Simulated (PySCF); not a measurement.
**SrF (SMILES [F][Sr]): UPBE/STO-6G**

What is the energy change on altering one bond length of SrF at UPBE/STO-6G? Input form: a Python script.

The calculation is run with PySCF 2.14.0.

10 further runs of the same task are left out: 10 set aside as unsound or not needed.

## Step 1: The structure to begin with

SrF: 2 atoms, total charge 0, spin state doublet. SMILES: `[F][Sr]`. Geometry: relaxed at PBE0-D4/def2-TZVP.

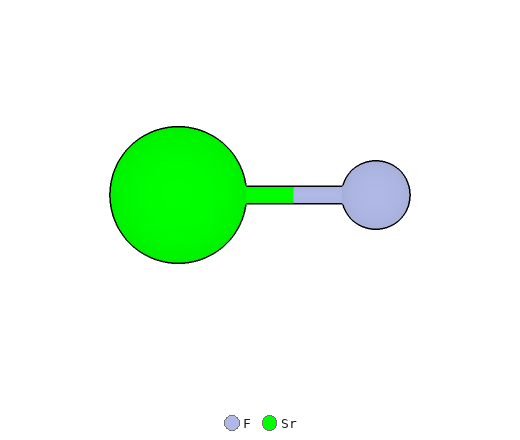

The structure, seen from a chosen angle (fluorine light blue, strontium green).

## Step 2: The energy at UPBE/STO-6G

calc.py reads:

```python
# SrF
from pyscf import gto, dft

mol = gto.M(
    atom=[
    ('F', (0.000000, 0.000000, -0.069330)),
    ('Sr', (-0.000000, -0.000000, 2.012350)),
],
    basis='sto-6g',
    max_memory=1860,
    spin=1,
    verbose=3,
)

ks = dft.UKS(mol)
ks.xc = 'pbe'
ks.grids.level = 5
ks.conv_tol = 1e-10
ks.kernel()
if not ks.converged:
    ks = ks.newton().run(ks.mo_coeff, ks.mo_occ)

energy = ks.e_tot
print('E = %.10f Eh' % energy)
```

The run is started by

```console
$ OMP_NUM_THREADS=1 python calc.py
```

Output:

```text
WARN: HOMO -0.177656247314586 >= LUMO -0.177656247314589

converged SCF energy = -3216.99274605493  <S^2> = 0.75187488  2S+1 = 2.001874
E = -3216.9927460549 Eh
```

Wall time 5.4 s (1 thread of Arm Neoverse V1, shared host); peak memory 0.22 GiB.

## Step 3: The distorted shape, same level

run.py reads:

```python
from pyscf import gto, dft

molecule = gto.M(
    atom=[
    ('F', (0.000000, 0.000000, -1.734650)),
    ('Sr', (-0.000000, -0.000000, 2.012350)),
],
    basis='sto-6g',
    spin=1,
    max_memory=1860,
    verbose=3,
)

mf = dft.UKS(molecule, xc='pbe')
mf.grids.level = 5
mf.conv_tol = 1e-10
mf.kernel()
if not mf.converged:
    mf = mf.newton().run(mf.mo_coeff, mf.mo_occ)

e_tot = mf.e_tot
print('E = %.10f Eh' % e_tot)
```

The run is started by

```console
$ OMP_NUM_THREADS=1 python run.py
```

Output:

```text
WARN: HOMO -0.198837844660028 >= LUMO -0.198837844660029

WARN: HOMO 0.116561824856746 >= LUMO 0.116561824856749

WARN: HOMO 0.159809637180138 >= LUMO 0.159853073371602

WARN: HOMO 0.159103741492926 >= LUMO 0.159920612034976

WARN: HOMO 0.0482444903428664 >= LUMO 0.0487080959213733

WARN: HOMO 0.164627878084741 >= LUMO 0.164754157670838

WARN: HOMO 0.0342805940475887 >= LUMO 0.0342905038947023

WARN: HOMO 0.0334610337554327 >= LUMO 0.0326963105022273

WARN: HOMO 0.0345089406942392 >= LUMO 0.0333949256071202

WARN: HOMO 0.0281717489512019 >= LUMO 0.0289358451340224

WARN: HOMO 0.0286888029073396 >= LUMO 0.0292741028522908

WARN: HOMO 0.0347516899844859 >= LUMO 0.0336057991056738

WARN: HOMO 0.0354657004093292 >= LUMO 0.0341118067610092

SCF not converged.
SCF energy = -3216.6579571717 after 50 cycles  <S^2> = 0.7500461  2S+1 = 2.0000461
converged SCF energy = -3216.93819213636  <S^2> = 0.75212835  2S+1 = 2.0021272
E = -3216.9381921364 Eh
```

Run time: 29 s. Hardware: 1 thread of Arm Neoverse V1, shared host; peak memory 0.32 GiB.

## Step 4: Results

At UPBE/STO-6G:

| quantity | value |
| --- | --- |
| first shape: total energy | -3216.99275 Eh |
| first shape: dipole moment | 2.03 D |
| first shape: ⟨S²⟩ | 0.752 |
| distorted shape: total energy | -3216.93819 Eh |
| distorted shape: dipole moment | 3.20 D |
| distorted shape: HOMO energy (highest over α and β) | 0.61 eV |
| distorted shape: LUMO energy (lowest over α and β) | 0.96 eV |
| distorted shape: ⟨S²⟩ | 0.752 |
| energy change with the F1–Sr2 bond stretched from 2.082 to 3.747 Å | 1.484 eV |

In words: With the F1–Sr2 bond stretched from 2.082 to 3.747 Å the energy rises by 1.48 eV (143 kJ/mol). The first shape isn't relaxed at this level, so the change isn't measured from a minimum. The minimal basis adds a large error of its own. Relativity is left out (first shape) although the molecule holds a heavy atom. Relativity is left out (distorted shape) although the molecule holds a heavy atom.
